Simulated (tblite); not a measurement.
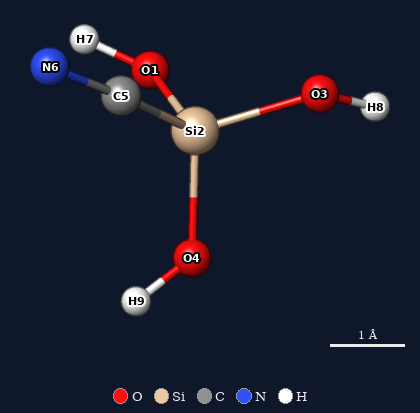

Fig. 1: The starting structure (ball-and-stick view, seen at a tilt; atoms are numbered from 1 in the order of the input). Bond lengths as drawn: C–N 1.44 Å, C–Si 1.84 Å, H–O 0.99 Å and O–Si 1.74 to 1.79 Å.

## Run report: CH3NO3Si, geometry relaxation

- system: CH3NO3Si, SMILES N#C[Si](O)(O)O
- method: GFN2-xTB geometry optimisation, gas phase (tblite 0.8.0)

### Input
```
{"job": {"kind": "relax", "xc": "GFN2-xTB", "basis": "xTB"}, "charge": 0, "multiplicity": 1}
O     -1.132063     1.763748     0.046908
Si    -0.892175     0.261583     0.925667
O     -1.128910     0.566633     2.671469
O      0.720575    -0.349500     0.674237
C     -2.130024    -0.981196     0.370030
N     -3.088577    -1.845976    -0.278988
H     -1.653489     1.829643    -0.788353
H     -0.560060     1.168559     3.217864
H      0.987468    -0.976668    -0.047952
```

The first line tells a small driver script what to run in tblite; the rest is the geometry in Å.

Command:
```bash
OMP_NUM_THREADS=1 python <driver script> task.json out
```

### Log
```
step      E/eV     max force
  0    -556.57563   14.691
  1    -559.79049    2.524
  2    -560.07296    1.998
  3    -560.40454    3.248
  4    -560.54224    1.483
  5    -560.57826    0.728
  6    -560.59987    0.773
  7    -560.61514    0.549
  8    -560.64084    0.687
  9    -560.66332    0.576
 10    -560.66768    0.166
 11    -560.66876    0.110
 12    -560.66968    0.168
 13    -560.67159    0.200
 14    -560.67369    0.193
 15    -560.67506    0.102
 16    -560.67592    0.117
 17    -560.67700    0.178
 18    -560.67887    0.281
 19    -560.68163    0.311
 20    -560.68458    0.218
 21    -560.68715    0.154
 22    -560.68917    0.207
 23    -560.69132    0.292
 24    -560.69196    0.466
 25    -560.69469    0.142
 26    -560.69553    0.061
 27    -560.69591    0.056
 28    -560.69610    0.065
 29    -560.69683    0.117
 30    -560.69750    0.140
 31    -560.69807    0.090
 32    -560.69842    0.059
 33    -560.69889    0.094
 34    -560.69966    0.156
 35    -560.70058    0.178
 36    -560.70115    0.134
 37    -560.70160    0.096
 38    -560.70193    0.074
 39    -560.70253    0.139
 40    -560.70321    0.212
 41    -560.70474    0.339
 42    -560.70639    0.336
 43    -560.70898    0.173
 44    -560.71126    0.140
 45    -560.71372    0.291
 46    -560.71619    1.023
 47    -560.71844    0.746
 48    -560.72046    1.055
 49    -560.72908    0.156
 50    -560.73486    0.479
 51    -560.74866    0.939
 52    -560.76569    0.225
 53    -560.76654    0.473
 54    -560.75662    0.995
 55    -560.77009    0.288
 56    -560.77031    0.196
 57    -560.77144    0.483
 58    -560.77368    0.307
 59    -560.77590    0.208
 60    -560.78286    0.400
 61    -560.78442    0.219
 62    -560.78578    0.138
 63    -560.78670    0.092
 64    -560.78737    0.068
 65    -560.78794    0.120
 66    -560.78876    0.195
 67    -560.78997    0.247
 68    -560.79182    0.224
 69    -560.79318    0.283
 70    -560.79517    0.111
 71    -560.79600    0.083
 72    -560.79651    0.097
 73    -560.79688    0.071
 74    -560.79767    0.091
 75    -560.79862    0.107
 76    -560.79927    0.084
 77    -560.79969    0.096
 78    -560.80030    0.089
 79    -560.80171    0.162
 80    -560.80355    0.206
 81    -560.78753    1.309
 82    -560.80725    0.144
 83    -560.80924    0.120
 84    -560.81201    0.498
 85    -560.81386    0.127
 86    -560.81505    0.123
 87    -560.80683    1.096
 88    -560.81804    0.093
 89    -560.81969    0.092
 90    -560.79786    1.443
 91    -560.82166    0.061
 92    -560.82287    0.052
 93    -560.81157    1.074
 94    -560.82446    0.054
 95    -560.82537    0.045
 96    -560.82477    0.472
 97    -560.82669    0.062
 98    -560.82709    0.080
 99    -560.82764    0.151
100    -560.82797    0.087
101    -560.82858    0.082
102    -560.82885    0.096
103    -560.82930    0.078
104    -560.82976    0.104
105    -560.83010    0.082
106    -560.83039    0.084
107    -560.83059    0.039
108    -560.83068    0.035
109    -560.83082    0.036
110    -560.83088    0.034
111    -560.83092    0.028
112    -560.83094    0.015
113    -560.83096    0.013
114    -560.83097    0.013
115    -560.83098    0.014
116    -560.83099    0.012
117    -560.83100    0.006
```

### Trajectory as extended XYZ (Å, eV, eV/Å), 24 of the 31 frames kept, from step=0 to step=117
```
9
Properties=species:S:1:pos:R:3:forces:R:3 step=0 energy=-556.57563
O    -1.1321    1.7637    0.0469   -0.2420  -2.1520   0.3730
Si   -0.8922    0.2616    0.9257    1.9900   2.2520   1.5110
O    -1.1289    0.5666    2.6715    1.0580   0.0980  -2.5270
O     0.7206   -0.3495    0.6742   -1.9460   0.0500  -0.4900
C    -2.1300   -0.9812    0.3700   -9.8270  -8.7720  -6.5060
N    -3.0886   -1.8460   -0.2790    9.6730   8.6950   6.5480
H    -1.6535    1.8296   -0.7884    0.7500  -0.3460   1.2660
H    -0.5601    1.1686    3.2179   -0.7310  -0.9420  -1.2970
H     0.9875   -0.9767   -0.0480   -0.7260   1.1180   1.1220
9
Properties=species:S:1:pos:R:3:forces:R:3 step=4 energy=-560.54224
O    -1.1339    1.6406    0.0912    0.2010   0.1550   0.3510
Si   -0.8813    0.2780    0.9352   -0.4820  -0.4360  -0.0670
O    -1.0698    0.5682    2.5185   -0.5750  -0.7320  -0.9160
O     0.6005   -0.3262    0.6743    0.0520   0.1570   0.3980
C    -2.1824   -1.0053    0.3192    0.9070   0.9880   0.6340
N    -2.9335   -1.7117   -0.1682   -0.2790  -0.3070  -0.1290
H    -1.6097    1.7951   -0.7124   -0.0770  -0.1830  -0.1270
H    -0.6000    1.1107    3.1258    0.4380   0.3420   0.0210
H     0.9329   -0.9126    0.0074   -0.1870   0.0160  -0.1640
9
Properties=species:S:1:pos:R:3:forces:R:3 step=12 energy=-560.66968
O    -1.1141    1.6735    0.1211    0.0490   0.0350  -0.0340
Si   -0.8797    0.2789    0.9212   -0.0750  -0.0580  -0.0190
O    -1.1389    0.4997    2.4903    0.0080   0.0460   0.1050
O     0.6138   -0.3253    0.7301    0.0140  -0.0120   0.0040
C    -2.1576   -0.9590    0.3514    0.0810   0.0600  -0.0130
N    -2.8993   -1.6886   -0.1217   -0.1220  -0.1150   0.0040
H    -1.5936    1.7445   -0.6978    0.0490  -0.0050   0.0010
H    -0.5845    1.0842    3.0004   -0.0170  -0.0260  -0.0120
H     0.8766   -0.8710   -0.0041    0.0130   0.0750  -0.0360
9
Properties=species:S:1:pos:R:3:forces:R:3 step=16 energy=-560.67592
O    -1.0878    1.6732    0.1196   -0.0090  -0.0160   0.0060
Si   -0.8933    0.2745    0.9271    0.0360  -0.0080  -0.0290
O    -1.1506    0.4976    2.5001    0.0010   0.0060  -0.0710
O     0.6030   -0.3258    0.7378    0.0130  -0.0450   0.0470
C    -2.1570   -0.9643    0.3268   -0.0830  -0.0190   0.0800
N    -2.9185   -1.7064   -0.0949    0.0120  -0.0050  -0.0030
H    -1.5705    1.7385   -0.6974    0.0220   0.0350  -0.0220
H    -0.5794    1.0813    2.9920   -0.0150  -0.0150   0.0270
H     0.8769   -0.8316   -0.0203    0.0220   0.0660  -0.0340
9
Properties=species:S:1:pos:R:3:forces:R:3 step=20 energy=-560.68458
O    -1.0596    1.6673    0.1149    0.0030  -0.1310  -0.0030
Si   -0.8997    0.2587    0.9180    0.0410   0.0740   0.1050
O    -1.1623    0.5040    2.4868   -0.1340  -0.1280  -0.1140
O     0.5993   -0.3559    0.7654   -0.1590  -0.0500  -0.1350
C    -2.1906   -0.9738    0.3419   -0.0020  -0.0470   0.0190
N    -2.9424   -1.7359   -0.0644    0.0960   0.1340   0.0650
H    -1.5276    1.7501   -0.7081   -0.0040   0.0340  -0.0490
H    -0.5852    1.0647    2.9925    0.0800   0.0600   0.0610
H     0.8909   -0.7425   -0.0560    0.0790   0.0530   0.0510
9
Properties=species:S:1:pos:R:3:forces:R:3 step=28 energy=-560.69610
O    -1.0256    1.6428    0.0925    0.0160   0.0020  -0.0010
Si   -0.9124    0.2473    0.9208    0.0220   0.0230  -0.0070
O    -1.1926    0.5008    2.4839    0.0020  -0.0340  -0.0560
O     0.5637   -0.4116    0.7615   -0.0050   0.0140  -0.0190
C    -2.2121   -0.9803    0.3762   -0.0270  -0.0170  -0.0240
N    -2.9642   -1.7471   -0.0176   -0.0040   0.0400   0.0230
H    -1.4783    1.7688   -0.7338   -0.0200  -0.0510   0.0070
H    -0.5951    1.0375    2.9961    0.0080   0.0040   0.0390
H     0.9393   -0.6215   -0.0886    0.0080   0.0200   0.0380
9
Properties=species:S:1:pos:R:3:forces:R:3 step=32 energy=-560.69842
O    -1.0046    1.6439    0.0786   -0.0190  -0.0500  -0.0230
Si   -0.9120    0.2495    0.9125    0.0160  -0.0300   0.0160
O    -1.1952    0.4913    2.4753   -0.0150   0.0100   0.0240
O     0.5547   -0.4262    0.7569    0.0450   0.0180   0.0330
C    -2.2206   -0.9773    0.3829   -0.0180   0.0400  -0.0280
N    -2.9867   -1.7387    0.0064   -0.0050   0.0230   0.0140
H    -1.4742    1.7457   -0.7418   -0.0220   0.0060  -0.0010
H    -0.6059    1.0182    3.0082   -0.0050  -0.0150  -0.0080
H     0.9673   -0.5696   -0.0882    0.0240  -0.0010  -0.0260
9
Properties=species:S:1:pos:R:3:forces:R:3 step=36 energy=-560.70115
O    -0.9920    1.6263    0.0535    0.0270  -0.0190  -0.0080
Si   -0.8989    0.2449    0.9092    0.0030  -0.0200  -0.0100
O    -1.2011    0.4785    2.4702   -0.0020   0.0220   0.0080
O     0.5712   -0.4248    0.7594    0.0580   0.0000  -0.0470
C    -2.2315   -0.9523    0.3743    0.1000   0.0290   0.0780
N    -3.0166   -1.7091    0.0327   -0.1050  -0.0490  -0.0680
H    -1.4957    1.7097   -0.7482   -0.0400   0.0380  -0.0130
H    -0.6187    0.9922    3.0233    0.0030  -0.0160  -0.0200
H     1.0060   -0.5286   -0.0834   -0.0450   0.0150   0.0790
9
Properties=species:S:1:pos:R:3:forces:R:3 step=40 energy=-560.70321
O    -0.9934    1.6171    0.0439    0.0210  -0.0170  -0.0500
Si   -0.8934    0.2413    0.9086   -0.0140   0.0050  -0.0020
O    -1.2006    0.4826    2.4678   -0.0070   0.0090  -0.0010
O     0.5807   -0.4213    0.7644    0.0230   0.0120  -0.0400
C    -2.2281   -0.9583    0.3857   -0.1230  -0.1510  -0.0830
N    -3.0235   -1.6973    0.0213    0.1200   0.1360   0.0600
H    -1.5118    1.7177   -0.7481   -0.0070  -0.0070   0.0660
H    -0.6181    0.9889    3.0265    0.0200  -0.0040  -0.0160
H     1.0109   -0.5340   -0.0793   -0.0340   0.0150   0.0670
9
Properties=species:S:1:pos:R:3:forces:R:3 step=48 energy=-560.72046
O    -0.9016    1.4391   -0.1653   -0.0460  -0.0090  -0.0690
Si   -0.8521    0.1979    0.8905    0.0270   0.0470  -0.0440
O    -1.2318    0.5081    2.4262   -0.0130   0.0750  -0.0230
O     0.6629   -0.3619    0.8327    0.0710  -0.1090  -0.1110
C    -2.2170   -0.9789    0.3914   -0.9300  -0.3530  -0.3510
N    -3.1635   -1.5251    0.0261    0.9150   0.3300   0.3320
H    -1.6869    1.6884   -0.6456    0.0280   0.0360   0.1590
H    -0.6068    0.8837    3.0408    0.0020  -0.0170  -0.0420
H     1.1195   -0.4146   -0.0059   -0.0550   0.0010   0.1490
9
Properties=species:S:1:pos:R:3:forces:R:3 step=52 energy=-560.76569
O    -0.8682    1.3697   -0.2265   -0.0030   0.1760  -0.1400
Si   -0.8855    0.1868    0.8860    0.0380  -0.0480   0.0080
O    -1.2471    0.6130    2.4007   -0.0450   0.0040  -0.0610
O     0.6045   -0.4447    0.8296   -0.0860   0.0100   0.0430
C    -2.2519   -0.9963    0.4009    0.0680   0.0500  -0.0090
N    -3.1013   -1.6534    0.0083   -0.0380  -0.0800   0.0380
H    -1.6396    1.8461   -0.5188   -0.0030  -0.0230   0.1080
H    -0.5684    0.9009    3.0041    0.0080  -0.0110   0.0280
H     1.0802   -0.3852    0.0064    0.0600  -0.0770  -0.0160
9
Properties=species:S:1:pos:R:3:forces:R:3 step=56 energy=-560.77031
O    -0.8561    1.3693   -0.2468   -0.0370   0.0510   0.0100
Si   -0.8908    0.1906    0.8767    0.0050   0.0100  -0.0300
O    -1.2498    0.6330    2.3885    0.0140   0.0390  -0.0120
O     0.5845   -0.4703    0.8259    0.0930   0.0420  -0.1470
C    -2.2607   -0.9929    0.4002   -0.0220  -0.0690  -0.0690
N    -3.0890   -1.6830    0.0157    0.0650   0.0500   0.0960
H    -1.6326    1.8667   -0.4833   -0.0080   0.0320   0.0390
H    -0.5657    0.8977    2.9997   -0.0630  -0.0410  -0.0410
H     1.0830   -0.3743    0.0144   -0.0470  -0.1130   0.1530
9
Properties=species:S:1:pos:R:3:forces:R:3 step=64 energy=-560.78737
O    -0.9008    1.4202   -0.2426    0.0070  -0.0100  -0.0210
Si   -0.8866    0.2184    0.8550   -0.0050   0.0250  -0.0090
O    -1.2490    0.6849    2.3584   -0.0210  -0.0040  -0.0060
O     0.5858   -0.4482    0.8517    0.0040   0.0420  -0.0230
C    -2.2164   -1.0030    0.3595   -0.0330  -0.0420   0.0070
N    -3.0237   -1.7248   -0.0104    0.0360   0.0260   0.0510
H    -1.6875    1.9391   -0.3826    0.0350   0.0240  -0.0010
H    -0.5553    0.9183    2.9695   -0.0310  -0.0420   0.0150
H     1.0562   -0.5682    0.0324    0.0080  -0.0180  -0.0140
9
Properties=species:S:1:pos:R:3:forces:R:3 step=68 energy=-560.79182
O    -0.9018    1.4278   -0.2604   -0.0460   0.0160  -0.0260
Si   -0.8801    0.2296    0.8381    0.0070  -0.0410   0.0110
O    -1.2659    0.6917    2.3380    0.0500   0.0170  -0.0040
O     0.6013   -0.4165    0.8384    0.0040  -0.0060   0.0540
C    -2.2045   -1.0118    0.3714   -0.1480  -0.0820  -0.0920
N    -3.0307   -1.7267    0.0268    0.1730   0.1030   0.0990
H    -1.6801    1.9661   -0.3760    0.0520   0.0010  -0.0040
H    -0.5881    0.8768    2.9830   -0.0380  -0.0400  -0.0200
H     1.0727   -0.6002    0.0316   -0.0540   0.0320  -0.0180
9
Properties=species:S:1:pos:R:3:forces:R:3 step=72 energy=-560.79651
O    -0.8797    1.4267   -0.2773   -0.0780   0.0140  -0.0370
Si   -0.8887    0.2288    0.8212    0.0070   0.0320  -0.0060
O    -1.2851    0.7142    2.3103    0.0450   0.0220   0.0490
O     0.5898   -0.4251    0.8323    0.0280  -0.0360  -0.0480
C    -2.2177   -1.0155    0.3764    0.0170  -0.0450  -0.0270
N    -3.0217   -1.7778    0.0903    0.0320   0.0480   0.0130
H    -1.6234    2.0175   -0.3594    0.0430  -0.0210  -0.0110
H    -0.6169    0.8337    2.9796   -0.0290  -0.0320  -0.0030
H     1.0662   -0.5658    0.0174   -0.0650   0.0180   0.0690
9
Properties=species:S:1:pos:R:3:forces:R:3 step=80 energy=-560.80355
O    -0.9216    1.4171   -0.3305    0.1410  -0.0740  -0.0020
Si   -0.8904    0.2624    0.8086   -0.1170  -0.1550  -0.0680
O    -1.2684    0.8201    2.2765    0.0850   0.0840   0.0660
O     0.5660   -0.4453    0.8394    0.0590   0.0990  -0.1620
C    -2.1905   -1.0269    0.3860    0.0710   0.0640   0.0240
N    -2.9677   -1.8238    0.1230   -0.0360  -0.0140  -0.0140
H    -1.5859    2.0967   -0.3334   -0.0800   0.0330   0.0120
H    -0.6536    0.7386    3.0002   -0.0470  -0.0480  -0.0040
H     1.0348   -0.6021    0.0210   -0.0750   0.0110   0.1460
9
Properties=species:S:1:pos:R:3:forces:R:3 step=84 energy=-560.81201
O    -0.9449    1.3800   -0.3650    0.0000   0.0310   0.0550
Si   -0.8910    0.2677    0.8130    0.0300   0.0460   0.0260
O    -1.2273    0.8974    2.2664    0.3330  -0.1200   0.3020
O     0.5860   -0.3918    0.8499    0.0270  -0.0480  -0.0500
C    -2.1782   -1.0322    0.4036   -0.1480  -0.1160  -0.0570
N    -2.9739   -1.8001    0.1049    0.1190   0.0840   0.0740
H    -1.5927    2.0766   -0.3374   -0.0310   0.0210  -0.0360
H    -0.6785    0.6592    3.0217   -0.3230   0.0930  -0.3670
H     1.0234   -0.6199    0.0338   -0.0070   0.0080   0.0530
9
Properties=species:S:1:pos:R:3:forces:R:3 step=88 energy=-560.81804
O    -0.9443    1.3910   -0.3639    0.0720  -0.0320   0.0300
Si   -0.8880    0.2721    0.8066    0.0180  -0.0230  -0.0120
O    -1.2210    0.8929    2.2619    0.0400   0.0530   0.0140
O     0.5860   -0.3950    0.8413    0.0130  -0.0260  -0.0410
C    -2.1796   -1.0300    0.4062   -0.0250  -0.0170  -0.0150
N    -2.9713   -1.8091    0.1298    0.0360   0.0200   0.0320
H    -1.5861    2.0916   -0.3456   -0.0790   0.0480  -0.0040
H    -0.7046    0.6469    3.0246   -0.0520  -0.0340  -0.0420
H     1.0315   -0.6237    0.0300   -0.0230   0.0130   0.0380
9
Properties=species:S:1:pos:R:3:forces:R:3 step=92 energy=-560.82287
O    -0.9453    1.3982   -0.3734    0.0300   0.0000   0.0290
Si   -0.8867    0.2810    0.7971    0.0120  -0.0280  -0.0040
O    -1.2027    0.9189    2.2492    0.0130   0.0480  -0.0090
O     0.5823   -0.3968    0.8348    0.0090  -0.0210  -0.0240
C    -2.1794   -1.0276    0.4135    0.0110  -0.0100   0.0000
N    -2.9604   -1.8252    0.1610    0.0220   0.0290   0.0200
H    -1.5757    2.1105   -0.3444   -0.0370   0.0020   0.0000
H    -0.7444    0.6063    3.0238   -0.0390  -0.0270  -0.0210
H     1.0351   -0.6284    0.0293   -0.0210   0.0070   0.0090
9
Properties=species:S:1:pos:R:3:forces:R:3 step=100 energy=-560.82797
O    -0.9435    1.4153   -0.3835    0.0350  -0.0130   0.0030
Si   -0.8719    0.2948    0.7804    0.0110   0.0070   0.0110
O    -1.1676    0.9544    2.2274    0.0200  -0.0270   0.0640
O     0.5918   -0.3918    0.8211   -0.0090  -0.0120   0.0190
C    -2.1684   -1.0190    0.4307    0.0390   0.0070   0.0100
N    -2.9526   -1.8259    0.2232   -0.0200  -0.0080  -0.0090
H    -1.5808    2.1214   -0.3486   -0.0220  -0.0030   0.0080
H    -0.8351    0.5285    3.0139   -0.0530   0.0520  -0.0460
H     1.0508   -0.6408    0.0263   -0.0020  -0.0030  -0.0590
9
Properties=species:S:1:pos:R:3:forces:R:3 step=104 energy=-560.82976
O    -0.9213    1.4172   -0.3785    0.0180  -0.0080  -0.0070
Si   -0.8537    0.2937    0.7821   -0.0020   0.0040   0.0060
O    -1.1476    0.9621    2.2253   -0.0360   0.0360  -0.0730
O     0.6047   -0.4037    0.8058   -0.0020  -0.0020  -0.0060
C    -2.1620   -1.0131    0.4486    0.0180   0.0230   0.0060
N    -2.9686   -1.8021    0.2588   -0.0080  -0.0210  -0.0140
H    -1.5921    2.0930   -0.3701    0.0000  -0.0080   0.0130
H    -0.9047    0.4985    3.0187    0.0180  -0.0190   0.1010
H     1.0682   -0.6087    0.0002   -0.0060  -0.0040  -0.0250
9
Properties=species:S:1:pos:R:3:forces:R:3 step=108 energy=-560.83068
O    -0.9178    1.4101   -0.3747   -0.0040   0.0070   0.0030
Si   -0.8581    0.2895    0.7898    0.0110  -0.0050   0.0030
O    -1.1508    0.9634    2.2307   -0.0110  -0.0030  -0.0030
O     0.5979   -0.4138    0.8037    0.0140  -0.0020  -0.0150
C    -2.1660   -1.0155    0.4467   -0.0180  -0.0090   0.0000
N    -2.9661   -1.8070    0.2378    0.0270   0.0210   0.0060
H    -1.5866    2.0882   -0.3687    0.0050  -0.0120   0.0080
H    -0.8887    0.5233    3.0338   -0.0060   0.0050  -0.0080
H     1.0592   -0.6013   -0.0082   -0.0180  -0.0020   0.0070
9
Properties=species:S:1:pos:R:3:forces:R:3 step=116 energy=-560.83099
O    -0.9169    1.4160   -0.3717   -0.0050   0.0020  -0.0020
Si   -0.8545    0.2924    0.7896    0.0020   0.0040  -0.0020
O    -1.1535    0.9669    2.2286    0.0050  -0.0060   0.0010
O     0.6022   -0.4097    0.8000    0.0020  -0.0010   0.0000
C    -2.1596   -1.0146    0.4461    0.0060   0.0060   0.0060
N    -2.9549   -1.8109    0.2394   -0.0070  -0.0080  -0.0050
H    -1.5874    2.0921   -0.3597    0.0030  -0.0030   0.0010
H    -0.8993    0.5262    3.0337   -0.0030   0.0030  -0.0020
H     1.0467   -0.6215   -0.0152   -0.0030   0.0010   0.0020
9
Properties=species:S:1:pos:R:3:forces:R:3 step=117 energy=-560.83100
O    -0.9175    1.4158   -0.3722   -0.0040   0.0020   0.0000
Si   -0.8544    0.2928    0.7897    0.0020   0.0020  -0.0030
O    -1.1529    0.9672    2.2288    0.0030  -0.0030  -0.0010
O     0.6024   -0.4091    0.8000    0.0020  -0.0010  -0.0020
C    -2.1594   -1.0146    0.4466    0.0000   0.0000   0.0030
N    -2.9543   -1.8112    0.2391    0.0000   0.0000  -0.0020
H    -1.5872    2.0927   -0.3596    0.0030  -0.0030   0.0010
H    -0.8999    0.5259    3.0338   -0.0020   0.0020  -0.0010
H     1.0458   -0.6227   -0.0153   -0.0040   0.0020   0.0040
```

### Key numbers

| quantity | value |
| --- | --- |
| outcome | converged |
| total energy | −560.8310 eV |
| hardware | 1 CPU thread, shared host |
| wall time | 0.9 s |
| peak memory | 0.18 GiB |

Hardware: one thread of Arm Neoverse V2. The machine was shared with other jobs.
